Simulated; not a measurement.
Si2H7ClO2: nudged elastic band

- system: Si2H7ClO2
- method: RKS revPBE-D4/def2-SVP

One setting was made poor on purpose. It belongs to a series of runs on one base structure; here: band between the two ends. Figures and captions count atoms from 1; the log counts them from 0 in places.

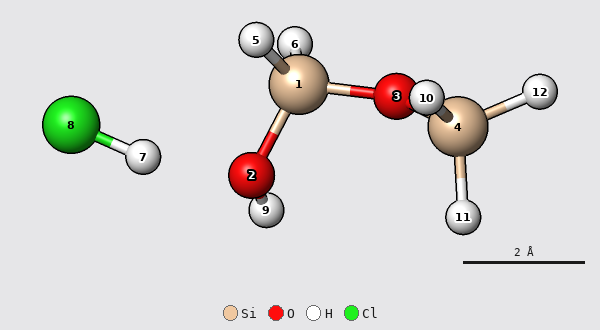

Fig. 1: The starting structure (ball-and-stick view, seen at a tilt; atoms are numbered from 1 in the order of the input). Bond lengths as drawn: Cl–H 1.32 Å, H–O 0.97 Å, H–Si 1.49 to 1.51 Å and O–Si 1.67 to 1.70 Å.

### The input
```yaml
crystal:
  periodic: [false, false, false]
  atoms:
    - { symbol: Si, position_ang: [-0.409566, -0.506011, 0.636228] }
    - { symbol: O, position_ang: [0.975383, -1.23974, -0.030004] }
    - { symbol: O, position_ang: [-1.116223, 0.518204, -0.475371] }
    - { symbol: Si, position_ang: [-0.819976, 1.955569, -1.306345] }
    - { symbol: H, position_ang: [0.119645, 0.245507, 1.814682] }
    - { symbol: H, position_ang: [-1.439435, -1.53564, 0.981455] }
    - { symbol: H, position_ang: [1.889275, -2.04792, 1.328787] }
    - { symbol: Cl, position_ang: [2.222525, -2.641268, 2.458171] }
    - { symbol: H, position_ang: [0.804171, -1.884551, -0.740912] }
    - { symbol: H, position_ang: [-0.13086, 2.946596, -0.406769] }
    - { symbol: H, position_ang: [0.046883, 1.68418, -2.505208] }
    - { symbol: H, position_ang: [-2.141822, 2.505173, -1.754615] }
basis:
  gaussian: { orbitals: def2-SVP }
hamiltonian:
  xc: revpbe
  dispersion: d4
neb:
  order_check: false
  images: 5
  f_tol: 0.05
  max_iterations: 60
  initial_path: linear
  final_atoms:
    - { symbol: Si, position_ang: [-0.83731222, -0.87090025, 1.17015675] }
    - { symbol: O, position_ang: [1.83293706, -0.11902492, -0.23466609] }
    - { symbol: O, position_ang: [-1.19775662, 0.24503999, 0.01051938] }
    - { symbol: Si, position_ang: [-0.52790708, 1.29501916, -1.1422781] }
    - { symbol: H, position_ang: [0.15944762, -0.38555606, 2.18020895] }
    - { symbol: H, position_ang: [-2.11486805, -1.28184596, 1.82911067] }
    - { symbol: H, position_ang: [2.23864128, -0.03590744, 0.64781084] }
    - { symbol: Cl, position_ang: [-0.0476141, -2.63773225, 0.32737924] }
    - { symbol: H, position_ang: [1.69616891, -1.08448089, -0.32186178] }
    - { symbol: H, position_ang: [0.41571044, 2.27813689, -0.51526398] }
    - { symbol: H, position_ang: [0.09529551, 0.54089334, -2.27710338] }
    - { symbol: H, position_ang: [-1.71274276, 2.0564574, -1.67391353] }
```

Command:
```bash
dft run input.yaml --threads 2 --pin off --max-ram 3072MiB --backend cpu --events-out ev --progress --plain --runs-dir out
```

### What the program printed
```
Engine: dft, x86_64-unknown-linux-gnu
Functional definition: revPBE
  parameter kappa = 1.245
  parameter beta = 0.06672455060314922
  exchange = pbe_x(kappa = kappa, mu = beta*pi^2/3)
  correlation = pbe_c(beta = beta)
1279 factors; their error is unknown
mean field evaluation 1: about -32461.3768 eV, gradient 7.0e1 eV
mean field evaluation 2: about -32424.5086 eV, gradient 1.5e2 eV
mean field evaluation 4: about -32469.8253 eV, gradient 1.0e1 eV
mean field evaluation 8: about -32470.0134 eV, gradient 1.3e-1 eV
mean field evaluation 16: about -32469.9282 eV, gradient 6.6e-5 eV
mean field -32469.92822322 eV, -1193.2478532956 hartree, gradient 6.6e-5 eV, S^2 0.000000; 0 other end points of the search recorded, 0 dependent functions left out
the calculation of the forces begins
reference -32469.92827486 eV, -1193.2478551934 hartree; 34, 34 occupied and 83, 83 virtual orbitals, 1279 factors
1279 factors; their error is unknown
mean field evaluation 32: about -32469.9522 eV, gradient 3.6e-4 eV
mean field -32469.95217813 eV, -1193.2487336224 hartree, gradient 1.1e-5 eV, S^2 0.000000; 0 other end points of the search recorded, 0 dependent functions left out
[... from here on the field's lines of each further geometry are left out, up to the last ...]
NEB iter   1: max|band force component| = 5.263e0 eV/Å  barrier→ = 2.9309 eV  barrier← = 3.0685 eV  Δτ_max = 0.2000 Å  (191 SCF iters)
NEB iter   2: max|band force component| = 3.163e0 eV/Å  barrier→ = 1.8239 eV  barrier← = 1.9615 eV  Δτ_max = 0.2000 Å  (159 SCF iters)
NEB iter   3: max|band force component| = 6.687e0 eV/Å  barrier→ = 1.1668 eV  barrier← = 1.3044 eV  Δτ_max = 0.1009 Å  (161 SCF iters)
NEB iter   4: max|band force component| = 1.239e0 eV/Å  barrier→ = 0.9452 eV  barrier← = 1.0828 eV  Δτ_max = 0.1983 Å  (145 SCF iters)
NEB iter   5: max|band force component| = 9.699e-1 eV/Å  barrier→ = 0.8223 eV  barrier← = 0.9598 eV  Δτ_max = 0.2000 Å  (142 SCF iters)
NEB iter   6: max|band force component| = 1.183e0 eV/Å  barrier→ = 0.7185 eV  barrier← = 0.8561 eV  Δτ_max = 0.1020 Å  (152 SCF iters)
NEB iter   7: max|band force component| = 2.531e-1 eV/Å  barrier→ = 0.6909 eV  barrier← = 0.8285 eV  CI = image 3  Δτ_max = 0.2000 Å  (144 SCF iters)
NEB iter   8: max|band force component| = 4.692e-1 eV/Å  barrier→ = 0.7499 eV  barrier← = 0.8875 eV  CI = image 3  Δτ_max = 0.1003 Å  (142 SCF iters)
NEB iter   9: max|band force component| = 4.303e-1 eV/Å  barrier→ = 0.7189 eV  barrier← = 0.8565 eV  CI = image 3  Δτ_max = 0.0880 Å  (144 SCF iters)
NEB iter  10: max|band force component| = 2.414e-1 eV/Å  barrier→ = 0.6997 eV  barrier← = 0.8373 eV  CI = image 3  Δτ_max = 0.0786 Å  (142 SCF iters)
NEB iter  11: max|band force component| = 9.626e-2 eV/Å  barrier→ = 0.6901 eV  barrier← = 0.8277 eV  CI = image 3  Δτ_max = 0.1014 Å  (143 SCF iters)
NEB iter  12: max|band force component| = 1.873e-1 eV/Å  barrier→ = 0.6806 eV  barrier← = 0.8182 eV  CI = image 3  Δτ_max = 0.0505 Å  (144 SCF iters)
NEB iter  13: max|band force component| = 8.486e-2 eV/Å  barrier→ = 0.6772 eV  barrier← = 0.8148 eV  CI = image 3  Δτ_max = 0.0978 Å  (144 SCF iters)
NEB iter  14: max|band force component| = 7.367e-2 eV/Å  barrier→ = 0.6706 eV  barrier← = 0.8082 eV  CI = image 3  Δτ_max = 0.0491 Å  (142 SCF iters)
NEB iter  15: max|band force component| = 6.215e-2 eV/Å  barrier→ = 0.6684 eV  barrier← = 0.8059 eV  CI = image 3  Δτ_max = 0.0491 Å  (145 SCF iters)
NEB iter  16: max|band force component| = 6.799e-2 eV/Å  barrier→ = 0.6668 eV  barrier← = 0.8043 eV  CI = image 3  Δτ_max = 0.0246 Å  (143 SCF iters)
NEB iter  17: max|band force component| = 5.048e-2 eV/Å  barrier→ = 0.6662 eV  barrier← = 0.8038 eV  CI = image 3  Δτ_max = 0.0246 Å  (145 SCF iters)
NEB iter  18: max|band force component| = 5.804e-2 eV/Å  barrier→ = 0.6659 eV  barrier← = 0.8035 eV  CI = image 3  Δτ_max = 0.0123 Å  (146 SCF iters)
NEB iter  19: max|band force component| = 5.247e-2 eV/Å  barrier→ = 0.6658 eV  barrier← = 0.8034 eV  CI = image 3  Δτ_max = 0.0246 Å  (150 SCF iters)
NEB iter  20: max|band force component| = 4.436e-2 eV/Å  barrier→ = 0.6653 eV  barrier← = 0.8029 eV  CI = image 3  Δτ_max = 0.0123 Å  (148 SCF iters)
NEB iter  21: max|band force component| = 4.436e-2 eV/Å  barrier→ = 0.6651 eV  barrier← = 0.8027 eV  CI = image 3  Δτ_max = 0.0245 Å  (31 SCF iters)
NEB iter  22: max|band force component| = 4.709e-2 eV/Å  barrier→ = 0.6640 eV  barrier← = 0.8016 eV  CI = image 3  Δτ_max = 0.0245 Å  (30 SCF iters)
NEB iter  23: max|band force component| = 6.695e-2 eV/Å  barrier→ = 0.6632 eV  barrier← = 0.8008 eV  CI = image 3  Δτ_max = 0.0491 Å  (30 SCF iters)
NEB iter  24: max|band force component| = 1.641e-1 eV/Å  barrier→ = 0.6621 eV  barrier← = 0.7997 eV  CI = image 3  Δτ_max = 0.0248 Å  (145 SCF iters)
NEB iter  25: max|band force component| = 8.083e-2 eV/Å  barrier→ = 0.6617 eV  barrier← = 0.7993 eV  CI = image 3  Δτ_max = 0.0497 Å  (146 SCF iters)
NEB iter  26: max|band force component| = 1.449e-1 eV/Å  barrier→ = 0.6614 eV  barrier← = 0.7989 eV  CI = image 3  Δτ_max = 0.0247 Å  (142 SCF iters)
NEB iter  27: max|band force component| = 5.773e-2 eV/Å  barrier→ = 0.6613 eV  barrier← = 0.7989 eV  CI = image 3  Δτ_max = 0.0491 Å  (149 SCF iters)
NEB iter  28: max|band force component| = 5.607e-2 eV/Å  barrier→ = 0.6616 eV  barrier← = 0.7992 eV  CI = image 3  Δτ_max = 0.0491 Å  (148 SCF iters)
NEB iter  29: max|band force component| = 1.457e-1 eV/Å  barrier→ = 0.6615 eV  barrier← = 0.7991 eV  CI = image 3  Δτ_max = 0.0247 Å  (140 SCF iters)
NEB iter  30: max|band force component| = 5.170e-2 eV/Å  barrier→ = 0.6614 eV  barrier← = 0.7990 eV  CI = image 3  Δτ_max = 0.0496 Å  (152 SCF iters)
NEB iter  31: max|band force component| = 9.871e-2 eV/Å  barrier→ = 0.6614 eV  barrier← = 0.7989 eV  CI = image 3  Δτ_max = 0.0244 Å  (136 SCF iters)
the calculation of the forces begins
reference -32469.89643870 eV, -1193.2466852361 hartree; 34, 34 occupied and 83, 83 virtual orbitals, 1279 factors
1279 factors; their error is unknown
mean field evaluation 1216: about -32469.1562 eV, gradient 2.0e-3 eV
mean field -32469.15619414 eV, -1193.2194817501 hartree, gradient 1.6e-5 eV, S^2 0.000000; 1 other end points of the search recorded, 0 dependent functions left out
the calculation of the forces begins
reference -32469.15624276 eV, -1193.2194835370 hartree; 34, 34 occupied and 83, 83 virtual orbitals, 1279 factors
NEB iter  32: max|band force component| = 2.889e-2 eV/Å  barrier→ = 0.6613 eV  barrier← = 0.7989 eV  CI = image 3  Δτ_max = 0.0000 Å  (262 SCF iters)
```

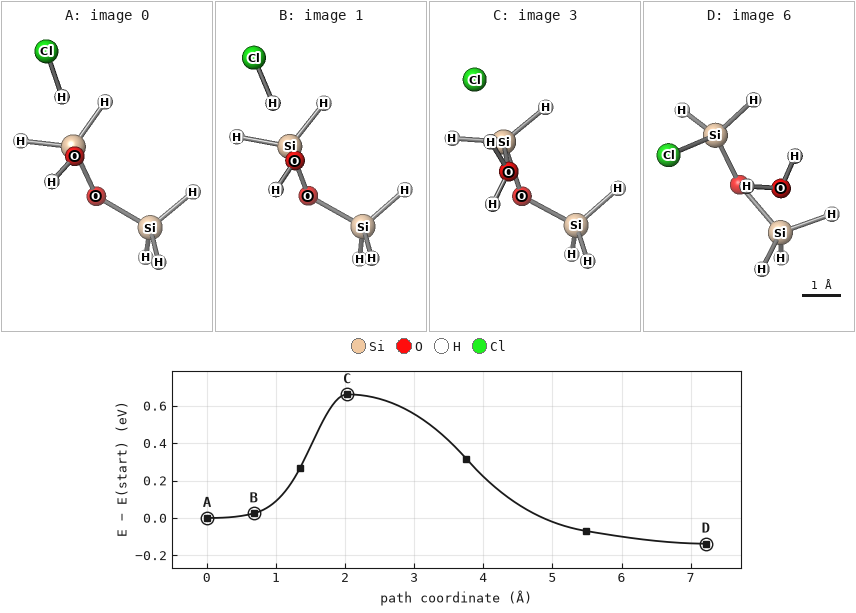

Fig. 2: Images of the last band (counted from 0; ball-and-stick, seen at a tilt) above the energy along the path; the line is a cubic interpolation that uses the forces. The highest image is number 3, 0.661 eV above the start and 0.799 eV above the end (the climbing image); the end lies 0.138 eV below the start. The path is 7.22 Å long. The band converged in 32 iterations.

```
Total energy: -32469.97394602 eV, -1193.2495335773 hartree
Atom 0 at    -0.196067    -0.667129     0.900996 Å, force    -0.002201    -0.001538    -0.006188 eV/Å
Atom 1 at     1.374034    -0.971505    -0.117143 Å, force    -0.000709     0.014176    -0.000619 eV/Å
Atom 2 at    -0.934634     0.105970    -0.431676 Å, force     0.006268     0.001529     0.006191 eV/Å
Atom 3 at    -0.891068     1.632243    -1.129001 Å, force    -0.001894     0.000342    -0.003827 eV/Å
Atom 4 at    -0.025163     0.434779     1.888490 Å, force     0.000647    -0.000428    -0.000276 eV/Å
Atom 5 at    -1.107566    -1.832856     1.041312 Å, force    -0.000035     0.000513    -0.000257 eV/Å
Atom 6 at     1.809123    -1.631981     0.595385 Å, force     0.001540    -0.006426     0.001399 eV/Å
Atom 7 at     1.386697    -1.996711     2.310400 Å, force    -0.000671    -0.001619     0.000450 eV/Å
Atom 8 at     1.219006    -1.355665    -1.005589 Å, force    -0.001132    -0.005706     0.002192 eV/Å
Atom 9 at    -0.544282     2.681628    -0.103457 Å, force     0.000118    -0.000609    -0.000764 eV/Å
Atom 10 at     0.145909     1.668844    -2.223836 Å, force    -0.001608    -0.000029     0.001101 eV/Å
Atom 11 at    -2.235989     1.932482    -1.725781 Å, force    -0.000323    -0.000204     0.000599 eV/Å
Dipole moment:     0.029363     0.075693    -0.701185 e Å
this run last wrote the band of iteration 32 to [file]; this run last wrote the band within `neb.f_tol` of iteration 22 to [file]
```

### The last band as extended XYZ (Å, eV, eV/Å)
```
12
Properties=species:S:1:pos:R:3:forces:R:3 image=0 energy=-32470.63523
Si   -0.4096   -0.5060    0.6362    0.0075   0.0040  -0.0017
O     0.9754   -1.2397   -0.0300   -0.0021   0.0025  -0.0001
O    -1.1162    0.5182   -0.4754   -0.0008   0.0029  -0.0019
Si   -0.8200    1.9556   -1.3063    0.0003  -0.0059   0.0028
H     0.1196    0.2455    1.8147   -0.0013  -0.0022  -0.0032
H    -1.4394   -1.5356    0.9815   -0.0021  -0.0020   0.0009
H     1.8893   -2.0479    1.3288   -0.0037   0.0035  -0.0063
Cl    2.2225   -2.6413    2.4582    0.0027  -0.0050   0.0083
H     0.8042   -1.8846   -0.7409    0.0005   0.0018   0.0016
H    -0.1309    2.9466   -0.4068    0.0009  -0.0010   0.0001
H     0.0469    1.6842   -2.5052   -0.0007   0.0003  -0.0011
H    -2.1418    2.5052   -1.7546   -0.0011   0.0011   0.0007
12
Properties=species:S:1:pos:R:3:forces:R:3 image=1 energy=-32470.61096
Si   -0.2992   -0.5067    0.6724   -0.0189   0.0056  -0.0076
O     1.1041   -1.0657   -0.1260   -0.0049  -0.0001   0.0026
O    -1.1981    0.4015   -0.4073   -0.0050   0.0237  -0.0026
Si   -0.9093    1.8348   -1.2526   -0.0132   0.0144  -0.0097
H     0.2266    0.3359    1.7879   -0.0027  -0.0161  -0.0015
H    -1.1735   -1.6368    1.1109   -0.0070   0.0025  -0.0184
H     1.8578   -1.9912    1.2160    0.0228  -0.0122   0.0391
Cl    1.9518   -2.5239    2.4232    0.0533  -0.0500   0.0211
H     0.9320   -1.6042   -0.9207    0.0030  -0.0180   0.0153
H    -0.2954    2.8551   -0.3315   -0.0059   0.0206  -0.0159
H     0.0299    1.5772   -2.3997   -0.0137   0.0073  -0.0106
H    -2.2267    2.3241   -1.7725   -0.0079   0.0223  -0.0116
12
Properties=species:S:1:pos:R:3:forces:R:3 image=2 energy=-32470.36579
Si   -0.2246   -0.5645    0.7441   -0.0547   0.0632  -0.2249
O     1.2027   -1.0152   -0.1570   -0.1109   0.0587   0.0083
O    -1.1251    0.2292   -0.4214   -0.1981   0.0921  -0.0562
Si   -0.8995    1.7118   -1.1825   -0.0556   0.0729  -0.0577
H     0.1783    0.4083    1.8051    0.0600  -0.1103  -0.0733
H    -1.0734   -1.7166    1.1652    0.0939  -0.0006  -0.0184
H     1.7798   -1.8493    0.9757    0.0552  -0.1432   0.5118
Cl    1.6770   -2.1949    2.3088    0.3232  -0.2259   0.0144
H     1.0128   -1.4302   -1.0204   -0.0557   0.0488   0.0061
H    -0.3847    2.7253   -0.1940   -0.0125   0.0217  -0.0227
H     0.0931    1.5803   -2.3068   -0.0178   0.0059  -0.0160
H    -2.2365    2.1159   -1.7168   -0.0268   0.1166  -0.0713
12
Properties=species:S:1:pos:R:3:forces:R:3 image=3 energy=-32469.97390
Si   -0.1961   -0.6671    0.9010   -0.0022  -0.0015  -0.0062
O     1.3740   -0.9715   -0.1171   -0.0007   0.0142  -0.0006
O    -0.9346    0.1060   -0.4317    0.0063   0.0015   0.0062
Si   -0.8911    1.6322   -1.1290   -0.0019   0.0003  -0.0038
H    -0.0252    0.4348    1.8885    0.0006  -0.0004  -0.0003
H    -1.1076   -1.8329    1.0413    0.0000   0.0005  -0.0003
H     1.8091   -1.6320    0.5954    0.0015  -0.0064   0.0014
Cl    1.3867   -1.9967    2.3104   -0.0007  -0.0016   0.0004
H     1.2190   -1.3557   -1.0056   -0.0011  -0.0057   0.0022
H    -0.5443    2.6816   -0.1035    0.0001  -0.0006  -0.0008
H     0.1459    1.6688   -2.2238   -0.0016   0.0000   0.0011
H    -2.2360    1.9325   -1.7258   -0.0003  -0.0002   0.0006
12
Properties=species:S:1:pos:R:3:forces:R:3 image=4 energy=-32470.31953
Si   -0.5836   -0.7892    1.1724   -0.1281  -0.0203   0.1054
O     2.0661   -0.4812   -0.4910    0.1977   0.1143  -0.1333
O    -0.7319   -0.1659   -0.3727    0.0641  -0.0697   0.0413
Si   -0.7830    1.4028   -1.0372    0.0531  -0.0682   0.0216
H    -0.5352    0.3581    2.1274   -0.1108   0.0134   0.0734
H    -1.6900   -1.7766    1.2855   -0.2234   0.0671   0.1390
H     2.2189   -1.0984    0.2541    0.1024   0.1309  -0.1267
Cl    1.0177   -2.0251    1.8473   -0.1217  -0.0041  -0.1547
H     1.5055   -1.0245   -1.0765    0.0334   0.0522  -0.0304
H    -0.6148    2.4336    0.0471    0.0518  -0.0630   0.0169
H     0.2684    1.5723   -2.0894    0.0378  -0.0748   0.0088
H    -2.1381    1.5942   -1.6670    0.0437  -0.0777   0.0387
12
Properties=species:S:1:pos:R:3:forces:R:3 image=5 energy=-32470.70477
Si   -0.7197   -0.9978    1.1389   -0.0079  -0.0011   0.0153
O     1.9772    0.1738   -0.3004    0.0001   0.0507  -0.0051
O    -0.9813   -0.3113   -0.3476   -0.0156  -0.0280  -0.0100
Si   -0.7351    1.2111   -1.0614    0.0156   0.0136   0.0051
H    -0.3146    0.0294    2.1529    0.0143  -0.0148  -0.0017
H    -1.9442   -1.7535    1.5412   -0.0204   0.0095   0.0166
H     2.2608   -0.2711    0.5208   -0.0031   0.0136   0.0090
Cl    0.8054   -2.4474    1.0809   -0.0067  -0.0103  -0.0340
H     1.8025   -0.5947   -0.8771    0.0060   0.0029   0.0178
H    -0.3038    2.2194   -0.0357    0.0188  -0.0115  -0.0100
H     0.2287    1.1217   -2.2039   -0.0014  -0.0280  -0.0089
H    -2.0759    1.6206   -1.6086    0.0004   0.0035   0.0058
12
Properties=species:S:1:pos:R:3:forces:R:3 image=6 energy=-32470.77281
Si   -0.6605   -1.1260    1.0605    0.0059  -0.0060   0.0138
O     1.8132    0.3640   -0.0926   -0.0031   0.0086  -0.0075
O    -1.2185   -0.0675   -0.0744   -0.0044   0.0056  -0.0094
Si   -0.7666    1.1879   -1.1233   -0.0029  -0.0001   0.0019
H     0.1090   -0.4681    2.1671   -0.0024   0.0018   0.0030
H    -1.8300   -1.8875    1.5969    0.0013   0.0021  -0.0033
H     2.1247    0.4918    0.8222    0.0015  -0.0035   0.0042
Cl    0.6110   -2.5789    0.2073   -0.0013  -0.0028  -0.0043
H     1.9355   -0.5972   -0.2324    0.0035  -0.0038   0.0021
H    -0.1512    2.3368   -0.3807    0.0004  -0.0008  -0.0006
H     0.1031    0.6887   -2.2365    0.0000  -0.0009   0.0003
H    -2.0697    1.6561   -1.7141    0.0015  -0.0002  -0.0002
```

### Summary

```json
{"quantity": "outcome", "value": "converged"}
{"quantity": "highest image above the start", "value": "0.661 eV"}
{"quantity": "highest image above the end", "value": "0.799 eV"}
{"quantity": "hardware", "value": "2 threads of AMD EPYC (Zen 5), 16 GiB of memory available, shared host"}
{"quantity": "wall time", "value": "2 min (CPU time 3.9 min)"}
{"quantity": "peak memory", "value": "0.18 GiB"}
```

### Notes

A deliberately poor setting: straight start. Whether the highest image is a saddle point, and of what order, was not checked.
